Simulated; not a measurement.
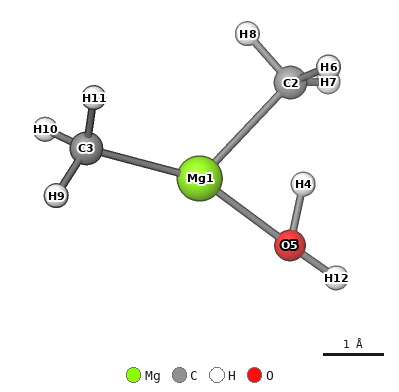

This is the input geometry for a constrained relaxation of C2H8MgO. A ball-and-stick model, seen at a tilt.

The reaction that was planned forms Mg1–O5, C2–H4 and breaks Mg1–C2, H4–O5 (atoms numbered from 1 in input order).

The calculation used RKS PBE0-D4/def2-SVP.

The input:
```yaml
crystal:
  periodic: [false, false, false]
  atoms:
    - {symbol: Mg, position_ang: [-0.366300, 0.015800, -0.538400]}
    - {symbol: C, position_ang: [0.671900, 0.734100, 1.338500]}
    - {symbol: C, position_ang: [-0.612400, -2.037700, -0.928600]}
    - {symbol: H, position_ang: [0.139100, 1.660300, 0.007700]}
    - {symbol: O, position_ang: [-0.280200, 1.892800, -0.928900]}
    - {symbol: H, position_ang: [1.752300, 0.825100, 1.203300]}
    - {symbol: H, position_ang: [0.344200, 1.567900, 1.962500]}
    - {symbol: H, position_ang: [0.503400, -0.172900, 1.925000]}
    - {symbol: H, position_ang: [-0.762000, -2.305800, -1.974000]}
    - {symbol: H, position_ang: [-1.452200, -2.454200, -0.371200]}
    - {symbol: H, position_ang: [0.282100, -2.561100, -0.588900]}
    - {symbol: H, position_ang: [-0.219900, 2.835800, -1.107000]}
basis:
  gaussian: {orbitals: def2-SVP}
hamiltonian: {xc: pbe0, dispersion: d4}
relax: {f_tol: 0.04, max_steps: 150, escape_saddle: false, constraints: [{distance: [0, 4]}, {distance: [1, 3]}, {distance: [0, 1]}, {distance: [3, 4]}]}
```

Run as
```bash
dft run in.yaml --threads 4 --pin off --events-out ev --progress --plain --max-ram 9574MiB
```

**Predict the outcome.**

Over 9 accepted moves (10 points after the start) the energy falls by 25.1 kJ/mol. Largest force component left free by the constraints: 0.9 eV/Å at the start, 0.025 eV/Å at the end. The line search rejected the trial step at point 7 of the run, counted from 0. The forces were under the threshold at step 8 (counted from 0), but the run went on from there. The atom that moves furthest after the best rigid fit is H8 (0.86 Å). By element the largest moves are H 0.86 Å, Mg 0.42 Å, O 0.35 Å, C 0.24 Å. Near-neighbour distances that change, for instance: C3–H10 1.091 → 1.105 Å, C2–H6 1.093 → 1.107 Å, Mg1–C3 2.105 → 2.097 Å. Among the angles between lasting bonds that change: C2–Mg1–C3 121.2° → 146.5°, C3–Mg1–O5 157.2° → 135.3°, Mg1–O5–H12 178.5° → 162.2°. Among other motions, torsion angles change about Mg1–C2 by about 40°.

Final geometry:

```xyz
12

Mg   -0.1570   -0.2113   -0.2564
C     0.7721    0.8968    1.4831
C    -0.6030   -2.0775   -1.1020
H     0.0821    1.7041    0.1471
O    -0.4292    1.6181   -0.7684
H     1.8059    0.5071    1.5453
H     0.8770    1.9829    1.6845
H     0.2371    0.5096    2.3713
H    -0.8371   -2.0008   -2.1788
H    -1.4772   -2.5547   -0.6240
H     0.2318   -2.7943   -1.0091
H    -0.5025    2.4200   -1.2926
```

After the run, drawn alike:

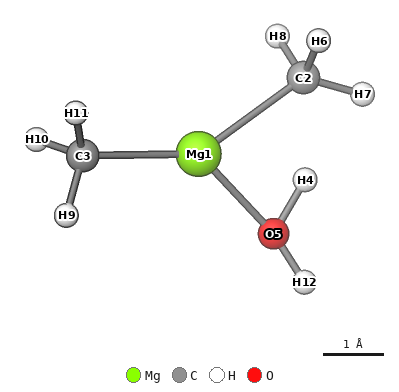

The PBE0-D4/def2-SVP run behind this (12 atoms in its input) took 14 s on 4 threads of Intel Xeon Platinum 8375C. The host was shared, and the program was a development build.
